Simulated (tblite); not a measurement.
**Run report: C2H6S2Si, geometry relaxation (part 1 of 4)**

System: C2H6S2Si, SMILES CS[Si]SC.
Method: GFN2-xTB, R-SCC (tblite 0.8.0).

The geometry comes from this level: PBE0-D4/def2-TZVP.

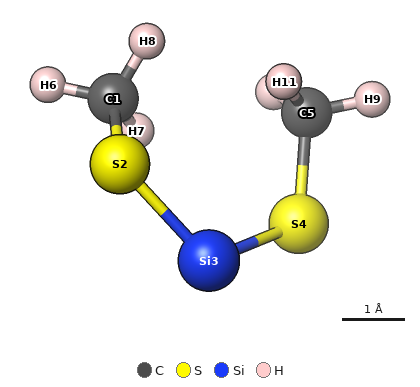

*The starting structure (ball-and-stick view, seen at a tilt; atoms are numbered from 1 in the order of the input).*

Bond lengths as drawn: C–H 1.09 Å, C–S 1.81 to 1.82 Å and S–Si 2.14 Å.

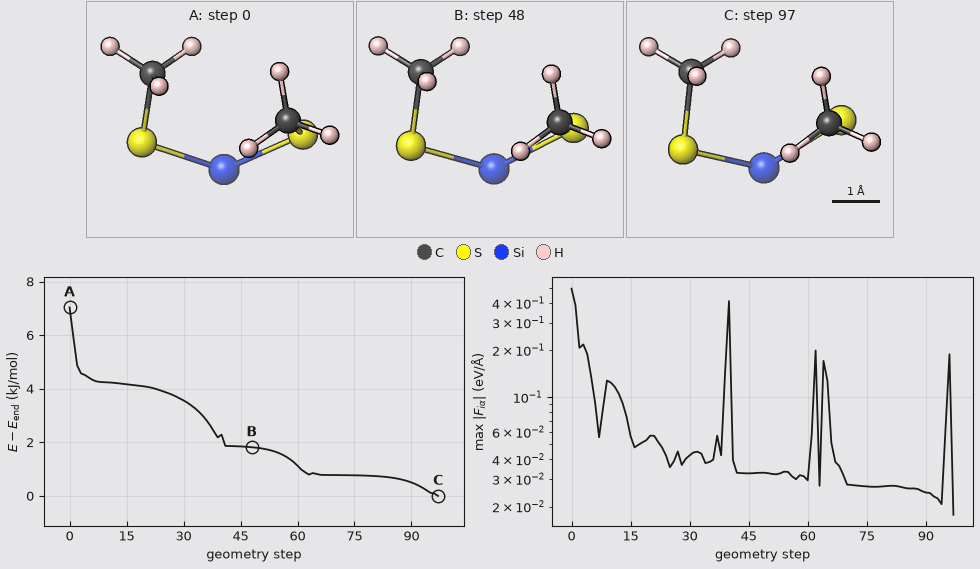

*Frames of the relaxation (ball-and-stick view, seen at a tilt) above the curves, on which the letters mark them (steps are counted from 0).*

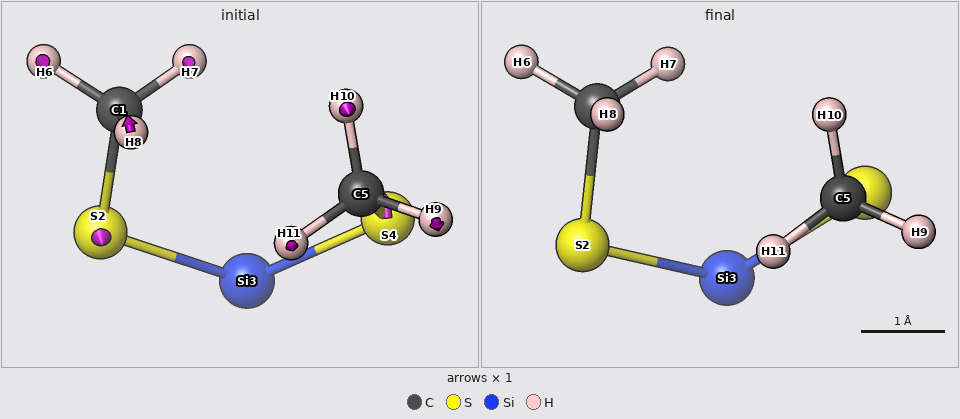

*Before (left) and after (right) the relaxation, at one scale (ball-and-stick view, seen at a tilt). The pink arrows give the displacements, at true length.*

After 97 geometry steps the energy has fallen by 7.03 kJ/mol. The largest force component goes from 0.5 to 0.018 eV/Å. The largest moves after the best rigid fit, 0.31 Å, are those of S2 and S4. By element the largest moves are S 0.31 Å, H 0.22 Å, Si 0.07 Å, C 0.06 Å. Distances before and after: S2–Si3 2.136 → 2.187 Å, C1–S2 1.815 → 1.828 Å, S4–C5 1.815 → 1.828 Å, C1–H6 1.090 → 1.085 Å. Among the angles that change: Si3–S4–C5 113.5° → 108.4°, S2–Si3–S4 108.4° → 105.2°, S2–C1–H8 111.3° → 108.7°. (Atoms are counted from 1 in the order of the input.)

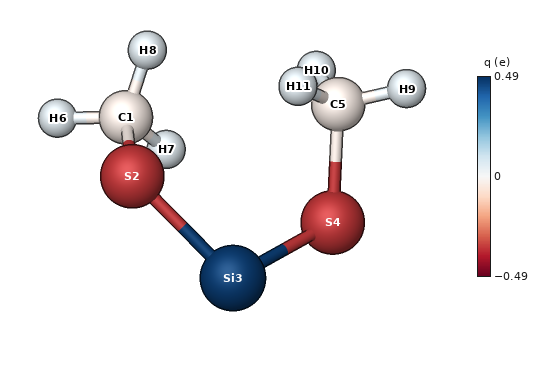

*Mulliken charges, as the colour of each atom (ball-and-stick view, seen at a tilt; atoms are numbered from 1 in the order of the input).*

By element: C −0.03, S −0.35, Si +0.47 and H +0.05 e.

These pictures come from the run below.

**The input (job.py)**
```python
import json
import numpy as np
from ase.io import read
from tblite.ase import TBLite
from ase.units import kJ, mol as mol_
from ase.units import Debye
from ase.optimize import FIRE

system = read("molecule.xyz")
start = system.get_positions()

system.calc = TBLite(method="GFN2-xTB", charge=0, multiplicity=1, verbosity=0)
opt = FIRE(system, trajectory="opt.traj", logfile="-")
done = opt.run(fmax=0.02, steps=300)
print("converged:", done, "after", opt.nsteps, "steps")
print(f"E: {system.get_potential_energy() / (kJ / mol_):.6f} kJ/mol")
print(f"Dipole: {np.linalg.norm(system.get_dipole_moment()) / Debye:.4f} D")
print("Charges:", np.round(system.get_charges(), 4))
print("Final positions (angstrom):")
for a in system:
    print(f"{a.symbol:<2} {a.x:12.6f} {a.y:12.6f} {a.z:12.6f}")
print(f"largest displacement {np.linalg.norm(system.positions - start, axis=1).max():.4f} angstrom")
json.dump(dict(energy=system.get_potential_energy(), forces=system.get_forces().tolist(), dipole=system.get_dipole_moment().tolist(), charges=system.get_charges().tolist(),
               symbols=system.get_chemical_symbols(), start=start.tolist(), final=system.positions.tolist(), success=bool(done)), open("results.json", "w"))
```

**File molecule.xyz**
```
11

C     -0.824200    -0.175200     1.395600
S      0.795500    -0.892100     1.791600
Si     1.747800    -1.819800     0.119300
S      0.971800    -0.947000    -1.669500
C      0.301100     0.722200    -1.428000
H     -1.467600    -0.381800     2.250700
H     -1.242500    -0.647700     0.509400
H     -0.754800     0.901700     1.252900
H      0.589800     1.298100    -2.307000
H     -0.784700     0.704100    -1.353700
H      0.733000     1.180600    -0.540900
```

Launch command:
```bash
python job.py
```

**Output**
```
Step     Time          Energy          fmax
FIRE:    0 20:15:20     -422.989050        0.525066
FIRE:    1 20:15:20     -423.000512        0.417087
FIRE:    2 20:15:20     -423.011493        0.242012
FIRE:    3 20:15:20     -423.014552        0.227678
FIRE:    4 20:15:20     -423.015154        0.200681
FIRE:    5 20:15:20     -423.016106        0.156221
FIRE:    6 20:15:20     -423.017031        0.103982
FIRE:    7 20:15:20     -423.017627        0.069338
FIRE:    8 20:15:20     -423.017858        0.098458
FIRE:    9 20:15:20     -423.017969        0.131554
FIRE:   10 20:15:20     -423.018020        0.127741
FIRE:   11 20:15:20     -423.018117        0.120274
FIRE:   12 20:15:20     -423.018251        0.109445
FIRE:   13 20:15:20     -423.018412        0.095747
FIRE:   14 20:15:20     -423.018587        0.079857
FIRE:   15 20:15:20     -423.018764        0.065871
FIRE:   16 20:15:20     -423.018933        0.063029
FIRE:   17 20:15:20     -423.019105        0.060491
FIRE:   18 20:15:20     -423.019277        0.058585
FIRE:   19 20:15:20     -423.019455        0.063595
FIRE:   20 20:15:20     -423.019659        0.071114
FIRE:   21 20:15:20     -423.019917        0.073390
FIRE:   22 20:15:20     -423.020257        0.068900
FIRE:   23 20:15:21     -423.020686        0.057183
FIRE:   24 20:15:21     -423.021182        0.045936
FIRE:   25 20:15:21     -423.021701        0.042365
FIRE:   26 20:15:21     -423.022221        0.043762
FIRE:   27 20:15:21     -423.022792        0.047420
FIRE:   28 20:15:21     -423.023478        0.050021
FIRE:   29 20:15:21     -423.024245        0.043019
FIRE:   30 20:15:21     -423.025005        0.046118
FIRE:   31 20:15:21     -423.025873        0.051409
FIRE:   32 20:15:21     -423.026921        0.044905
FIRE:   33 20:15:21     -423.028008        0.052844
FIRE:   34 20:15:21     -423.029350        0.039887
FIRE:   35 20:15:21     -423.030830        0.043598
FIRE:   36 20:15:21     -423.032625        0.045577
FIRE:   37 20:15:21     -423.034627        0.059666
FIRE:   38 20:15:21     -423.037032        0.053946
FIRE:   39 20:15:21     -423.039318        0.151926
FIRE:   40 20:15:21     -423.038219        0.438782
FIRE:   41 20:15:21     -423.042588        0.046966
FIRE:   42 20:15:21     -423.042628        0.034710
FIRE:   43 20:15:21     -423.042686        0.034081
FIRE:   44 20:15:21     -423.042742        0.033684
FIRE:   45 20:15:21     -423.042800        0.033472
FIRE:   46 20:15:21     -423.042881        0.033508
FIRE:   47 20:15:21     -423.042993        0.033777
FIRE:   48 20:15:21     -423.043122        0.034228
FIRE:   49 20:15:21     -423.043269        0.034833
FIRE:   50 20:15:21     -423.043449        0.035293
FIRE:   51 20:15:21     -423.043688        0.035297
FIRE:   52 20:15:21     -423.043979        0.034712
FIRE:   53 20:15:21     -423.044329        0.034300
FIRE:   54 20:15:21     -423.044775        0.034770
FIRE:   55 20:15:21     -423.045304        0.035048
FIRE:   56 20:15:21     -423.045970        0.034067
FIRE:   57 20:15:21     -423.046758        0.033089
FIRE:   58 20:15:21     -423.047721        0.033451
FIRE:   59 20:15:21     -423.048872        0.032141
FIRE:   60 20:15:21     -423.050233        0.031680
FIRE:   61 20:15:21     -423.051761        0.061145
FIRE:   62 20:15:21     -423.052791        0.205331
FIRE:   63 20:15:21     -423.053695        0.028830
FIRE:   64 20:15:21     -423.053109        0.176759
FIRE:   65 20:15:21     -423.053425        0.131875
FIRE:   66 20:15:21     -423.053771        0.053044
FIRE:   67 20:15:21     -423.053846        0.039840
FIRE:   68 20:15:21     -423.053852        0.037542
FIRE:   69 20:15:21     -423.053864        0.033093
FIRE:   70 20:15:21     -423.053879        0.029300
FIRE:   71 20:15:21     -423.053896        0.029132
FIRE:   72 20:15:21     -423.053914        0.028922
FIRE:   73 20:15:21     -423.053932        0.028745
FIRE:   74 20:15:21     -423.053951        0.028543
FIRE:   75 20:15:21     -423.053973        0.028413
FIRE:   76 20:15:21     -423.054002        0.028273
FIRE:   77 20:15:21     -423.054040        0.028230
FIRE:   78 20:15:21     -423.054091        0.028273
FIRE:   79 20:15:21     -423.054153        0.028400
FIRE:   80 20:15:21     -423.054227        0.028571
FIRE:   81 20:15:21     -423.054315        0.028700
FIRE:   82 20:15:21     -423.054423        0.028699
FIRE:   83 20:15:21     -423.054561        0.028451
FIRE:   84 20:15:21     -423.054726        0.028016
FIRE:   85 20:15:21     -423.054923        0.027610
FIRE:   86 20:15:21     -423.055167        0.027467
FIRE:   87 20:15:21     -423.055460        0.027521
FIRE:   88 20:15:22     -423.055811        0.027250
FIRE:   89 20:15:22     -423.056235        0.026399
FIRE:   90 20:15:22     -423.056739        0.025775
FIRE:   91 20:15:22     -423.057334        0.025607
FIRE:   92 20:15:22     -423.058036        0.024218
FIRE:   93 20:15:22     -423.058851        0.023550
FIRE:   94 20:15:22     -423.059780        0.021680
FIRE:   95 20:15:22     -423.060739        0.070353
FIRE:   96 20:15:22     -423.060997        0.214477
FIRE:   97 20:15:22     -423.061945        0.018544
converged: True after 97 steps
E: -40819.272594 kJ/mol
Dipole: 1.6207 D
Charges: [-0.0312 -0.3471  0.4652 -0.3471 -0.0312  0.0488  0.0495  0.0474  0.0488
  0.0474  0.0495]
Final positions (angstrom):
C     -0.859199    -0.226125     1.416726
S      0.894371    -0.597029     1.774091
Si     1.702378    -1.772466     0.116268
S      0.672210    -1.032963    -1.665527
C      0.354707     0.753677    -1.447862
H     -1.429955    -0.545153     2.283010
H     -1.188383    -0.765979     0.534370
H     -0.966642     0.845066     1.276928
H      0.753210     1.252144    -2.325742
H     -0.717655     0.911569    -1.387597
H      0.850157     1.120360    -0.554266
largest displacement 0.3117 angstrom
```

**Trajectory as extended XYZ (Å, eV, eV/Å), 71 of the 98 frames kept, from step=0 to step=97**
```
11
Properties=species:S:1:pos:R:3:forces:R:3 step=0 energy=-422.98905
C    -0.8242   -0.1752    1.3956   -0.4839   0.0631  -0.0328
S     0.7955   -0.8921    1.7916    0.0354   0.1941   0.4859
Si    1.7478   -1.8198    0.1193    0.3420  -0.3564   0.0239
S     0.9718   -0.9470   -1.6695   -0.1641  -0.0593  -0.4952
C     0.3011    0.7222   -1.4280   -0.0437   0.4850  -0.0003
H    -1.4676   -0.3818    2.2507    0.0897  -0.0015  -0.0763
H    -1.2425   -0.6477    0.5094    0.0435  -0.0065   0.0751
H    -0.7548    0.9017    1.2529    0.0849  -0.0948   0.0561
H     0.5898    1.2981   -2.3070   -0.0066  -0.0830   0.0799
H    -0.7847    0.7041   -1.3537    0.0933  -0.0919  -0.0442
H     0.7330    1.1806   -0.5409    0.0095  -0.0488  -0.0720
11
Properties=species:S:1:pos:R:3:forces:R:3 step=1 energy=-423.00051
C    -0.8290   -0.1746    1.3953   -0.2868   0.0449  -0.0165
S     0.7958   -0.8902    1.7965    0.0116   0.1757   0.3776
Si    1.7512   -1.8234    0.1195    0.2611  -0.2721   0.0181
S     0.9702   -0.9476   -1.6744   -0.1515  -0.0295  -0.3875
C     0.3007    0.7270   -1.4280   -0.0334   0.2878  -0.0044
H    -1.4667   -0.3818    2.2499    0.0121  -0.0147  -0.0050
H    -1.2421   -0.6478    0.5101    0.0115  -0.0353   0.0194
H    -0.7540    0.9008    1.2535    0.0667  -0.0592   0.0472
H     0.5897    1.2973   -2.3062    0.0141  -0.0118   0.0060
H    -0.7838    0.7032   -1.3541    0.0585  -0.0718  -0.0388
H     0.7331    1.1801   -0.5416    0.0362  -0.0141  -0.0161
11
Properties=species:S:1:pos:R:3:forces:R:3 step=3 energy=-423.01455
C    -0.8435   -0.1724    1.3945    0.2142  -0.0581   0.0509
S     0.7965   -0.8810    1.8158   -0.0231   0.0831   0.0018
Si    1.7645   -1.8372    0.1205   -0.0309   0.0323  -0.0023
S     0.9623   -0.9491   -1.6943   -0.0814   0.0255  -0.0086
C     0.2991    0.7415   -1.4283    0.0514  -0.2177  -0.0350
H    -1.4663   -0.3826    2.2499   -0.1693  -0.0339   0.1357
H    -1.2415   -0.6497    0.5111   -0.0473  -0.0867  -0.0840
H    -0.7505    0.8978    1.2559    0.0030   0.0507   0.0154
H     0.5905    1.2969   -2.3061    0.0493   0.1573  -0.1420
H    -0.7809    0.6995   -1.3562   -0.0492  -0.0019  -0.0186
H     0.7351    1.1794   -0.5423    0.0833   0.0494   0.0867
11
Properties=species:S:1:pos:R:3:forces:R:3 step=4 energy=-423.01515
C    -0.8429   -0.1726    1.3946    0.1850  -0.0588   0.0509
S     0.7964   -0.8808    1.8158   -0.0159   0.0799   0.0042
Si    1.7644   -1.8371    0.1205   -0.0310   0.0323  -0.0023
S     0.9621   -0.9490   -1.6943   -0.0783   0.0181  -0.0104
C     0.2992    0.7410   -1.4284    0.0534  -0.1888  -0.0364
H    -1.4668   -0.3827    2.2502   -0.1547  -0.0300   0.1186
H    -1.2416   -0.6499    0.5108   -0.0399  -0.0794  -0.0702
H    -0.7505    0.8980    1.2559    0.0031   0.0435   0.0163
H     0.5907    1.2973   -2.3064    0.0438   0.1443  -0.1246
H    -0.7810    0.6995   -1.3562   -0.0420  -0.0024  -0.0190
H     0.7353    1.1796   -0.5421    0.0765   0.0414   0.0729
11
Properties=species:S:1:pos:R:3:forces:R:3 step=6 energy=-423.01703
C    -0.8406   -0.1733    1.3953    0.0591  -0.0566   0.0483
S     0.7962   -0.8798    1.8158    0.0156   0.0652   0.0151
Si    1.7640   -1.8367    0.1204   -0.0309   0.0322  -0.0022
S     0.9611   -0.9488   -1.6944   -0.0645  -0.0143  -0.0183
C     0.2999    0.7386   -1.4288    0.0567  -0.0639  -0.0406
H    -1.4687   -0.3831    2.2517   -0.0920  -0.0142   0.0463
H    -1.2421   -0.6509    0.5100   -0.0081  -0.0482  -0.0107
H    -0.7505    0.8985    1.2562    0.0029   0.0090   0.0206
H     0.5912    1.2991   -2.3080    0.0210   0.0879  -0.0508
H    -0.7815    0.6995   -1.3564   -0.0076  -0.0039  -0.0210
H     0.7362    1.1801   -0.5412    0.0477   0.0067   0.0132
11
Properties=species:S:1:pos:R:3:forces:R:3 step=7 energy=-423.01763
C    -0.8392   -0.1739    1.3958   -0.0184  -0.0488   0.0437
S     0.7962   -0.8790    1.8159    0.0351   0.0555   0.0223
Si    1.7637   -1.8364    0.1204   -0.0306   0.0318  -0.0021
S     0.9603   -0.9488   -1.6946   -0.0553  -0.0344  -0.0236
C     0.3005    0.7372   -1.4293    0.0522   0.0135  -0.0407
H    -1.4701   -0.3833    2.2526   -0.0531  -0.0054   0.0033
H    -1.2424   -0.6516    0.5095    0.0119  -0.0292   0.0261
H    -0.7505    0.8988    1.2563    0.0021  -0.0165   0.0238
H     0.5916    1.3004   -2.3090    0.0080   0.0528  -0.0067
H    -0.7818    0.6994   -1.3567    0.0178  -0.0042  -0.0226
H     0.7369    1.1804   -0.5407    0.0302  -0.0150  -0.0237
11
Properties=species:S:1:pos:R:3:forces:R:3 step=8 energy=-423.01786
C    -0.8380   -0.1747    1.3965   -0.0851  -0.0340   0.0361
S     0.7963   -0.8781    1.8161    0.0515   0.0462   0.0290
Si    1.7632   -1.8359    0.1204   -0.0296   0.0309  -0.0020
S     0.9594   -0.9489   -1.6948   -0.0464  -0.0513  -0.0287
C     0.3013    0.7359   -1.4298    0.0399   0.0806  -0.0380
H    -1.4716   -0.3836    2.2535   -0.0187   0.0009  -0.0323
H    -1.2426   -0.6524    0.5092    0.0296  -0.0131   0.0585
H    -0.7504    0.8990    1.2566    0.0002  -0.0438   0.0272
H     0.5919    1.3018   -2.3099   -0.0019   0.0214   0.0302
H    -0.7820    0.6994   -1.3570    0.0452  -0.0036  -0.0242
H     0.7377    1.1805   -0.5404    0.0154  -0.0342  -0.0558
11
Properties=species:S:1:pos:R:3:forces:R:3 step=10 energy=-423.01802
C    -0.8374   -0.1756    1.3973   -0.1240  -0.0146   0.0267
S     0.7967   -0.8770    1.8164    0.0596   0.0396   0.0337
Si    1.7627   -1.8353    0.1203   -0.0281   0.0292  -0.0018
S     0.9583   -0.9493   -1.6952   -0.0399  -0.0599  -0.0324
C     0.3022    0.7352   -1.4305    0.0219   0.1206  -0.0325
H    -1.4730   -0.3838    2.2541    0.0038   0.0030  -0.0521
H    -1.2426   -0.6532    0.5092    0.0408  -0.0036   0.0785
H    -0.7504    0.8990    1.2570   -0.0030  -0.0668   0.0300
H     0.5923    1.3032   -2.3106   -0.0062   0.0004   0.0510
H    -0.7819    0.6993   -1.3574    0.0683  -0.0015  -0.0256
H     0.7385    1.1805   -0.5403    0.0068  -0.0463  -0.0755
11
Properties=species:S:1:pos:R:3:forces:R:3 step=11 energy=-423.01812
C    -0.8376   -0.1756    1.3973   -0.1165  -0.0140   0.0265
S     0.7968   -0.8769    1.8165    0.0572   0.0403   0.0331
Si    1.7627   -1.8353    0.1203   -0.0279   0.0291  -0.0018
S     0.9582   -0.9493   -1.6952   -0.0406  -0.0574  -0.0320
C     0.3022    0.7354   -1.4305    0.0209   0.1131  -0.0320
H    -1.4730   -0.3838    2.2540    0.0007   0.0018  -0.0479
H    -1.2426   -0.6532    0.5093    0.0391  -0.0054   0.0752
H    -0.7504    0.8989    1.2571   -0.0033  -0.0651   0.0297
H     0.5922    1.3032   -2.3106   -0.0047   0.0031   0.0468
H    -0.7818    0.6993   -1.3574    0.0666  -0.0011  -0.0255
H     0.7385    1.1805   -0.5404    0.0085  -0.0444  -0.0722
```

Cost: the tblite run behind this (11 atoms in its input) took 3.3 s on one thread of Intel Xeon at 2.5 GHz (Skylake/Cascade Lake). The host was shared with other jobs, which can slow a run.
